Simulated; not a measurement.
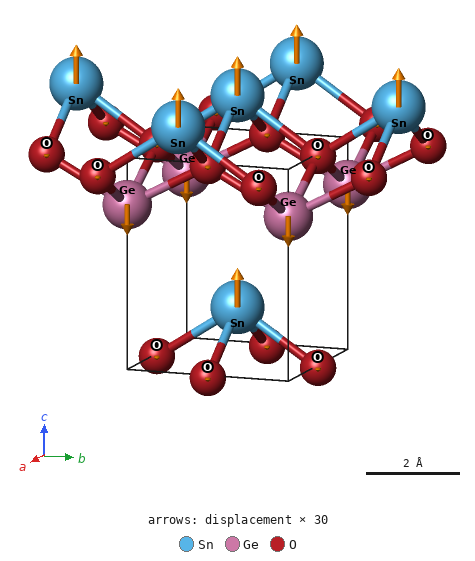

This is a relaxation of solid SnGeO2 (a generated structure, set up in P4mm). The starting structure is drawn; orange arrows show the displacements (the part carried along by the change of the cell is left out), magnified 30 times.

Style: ball-and-stick. Shown: the cell of the calculation, slightly off an axis.

Method: DFT PBE, scalar-relativistic, plane waves, PAW. Set-up: plane-wave cutoff 420 eV; k-point mesh 8 × 8 × 6; occupations gaussian; smearing width 0.02 eV; no spin polarisation; cell relaxed at fixed volume; force threshold 0.01 eV/Å; at most 30 steps.

**What happened in the run?**

Over 4 accepted moves (5 points after the start) the energy falls by 3.4 meV per atom. The largest force component goes from 0.46 to 0.0013 eV/Å. The pressure goes from 4.00 to 1.90 GPa. At 1 point the geometry stayed and the basis and grid were re-selected for the new cell (energy shift of 0.1 meV per atom at most each time). The Sn atom moves most relative to the cell: 0.029 Å along +c. By element the largest moves are Sn 0.029 Å, Ge 0.023 Å, O 0.003 Å. The drawn cell changes at constant volume: a = b 3.695 → 3.719 Å (+0.7 %), c 4.650 → 4.590 Å (−1.3 %). Near-neighbour distances that change, for instance: O–Sn 2.205 → 2.224 Å, Ge–O 2.089 → 2.103 Å. The space group stays P4mm (No. 99).

Limits of the set-up: without a dispersion correction the spacing of layers or molecules that only dispersion holds together is unreliable.

The PBE fixed-volume relaxation behind this (4 atoms in its input) took 65 s of wall time on one thread of Arm Neoverse V2, with a peak memory of 0.41 GiB. The command was `dft run input.yaml --threads 1 --pin off --max-ram 3072MiB --backend cpu --events-out ev --progress --plain --runs-dir out`. The host was shared, and the program was a development build.
